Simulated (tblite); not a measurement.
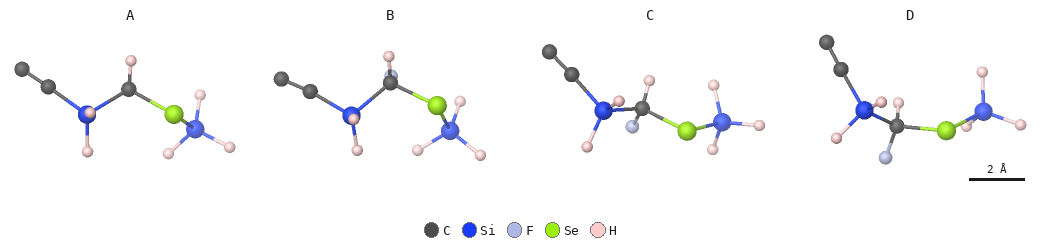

4 geometries from one relaxation of C₃H₆FSeSi₂ (multiplicity 2), in shuffled order. A ball-and-stick model, seen at a tilt.

These are results of tblite 0.8.0, GFN2-xTB geometry optimisation, gas phase, not measurements. 

Question: Put them in the order of the run, from the start to the converged end.

Answer: D, C, A, B. They are steps 0, 104, 158, 205, at +7.48 kcal/mol, +1.01 kcal/mol, +0.64 kcal/mol relative to the last. The atom that moves furthest after the best rigid fit is the F atom (3.14 Å). By element the largest moves are F 3.14 Å, H 2.44 Å, C 1.73 Å, Se 1.05 Å, Si 0.86 Å. Among the contacts that change: C–Si 1.863 → 1.939 Å, C–H 1.119 → 1.094 Å, C–Se 1.957 → 1.979 Å, H–Si 1.475 → 1.459 Å. Bond angles that change, for instance: Se–Si–H 111.7° → 102.4°, Si–C–H 104.6° → 113.1°, C–Se–Si 104.8° → 96.7°. Groups turn about C–Se by about 115°, C–Si by about 55°. After 205 geometry steps the energy has fallen by 7.48 kcal/mol. Cost: 2.5 s on 1 thread of AMD EPYC 7B13, on a shared host.
